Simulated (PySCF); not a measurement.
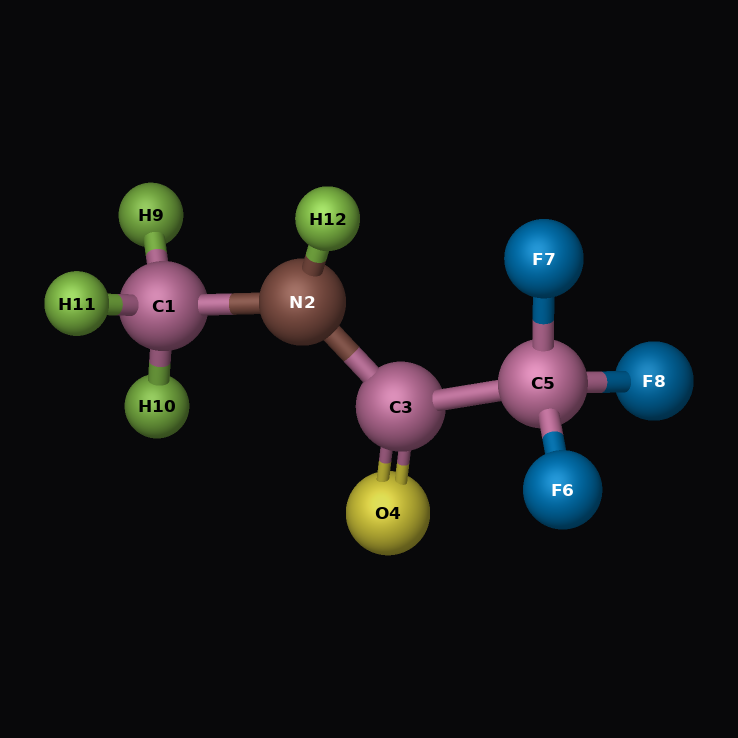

The geometry was computed by an optimisation with PBE0-D3(BJ)/def2-TZVP. No frequency run is at hand to confirm it as a minimum. Method: GIAO ωB97X-D/pcSseg-2 NMR shielding, non-relativistic, gas phase (PySCF 2.14.0), and the same with a continuum solvent (IEF-PCM, Bondi radii x 1.2, gas-phase geometry).

How do dipole (D), HOMO–LUMO gap (eV), σ(O4) (ppm), σ(N2) (ppm), σ(H12) (ppm) change in chloroform (ε = 4.7)?

| medium | dipole (D) | HOMO–LUMO gap (eV) | σ(O4) (ppm) | σ(N2) (ppm) | σ(H12) (ppm) |
| --- | --- | --- | --- | --- | --- |
| gas phase | 4.29 | 11.61 | −51.7 | 148.5 | 25.81 |
| chloroform | 5.20 | 11.48 | −17.7 | 139.5 | 25.15 |

Of two timed runs behind this (wB97X-D/pcSseg-2 NMR shielding; inputs of 12 atoms), the shorter took 59 s of wall time and the longer 61 s, on one thread of Arm Neoverse V2. The hosts were shared with other jobs, which can slow a run.
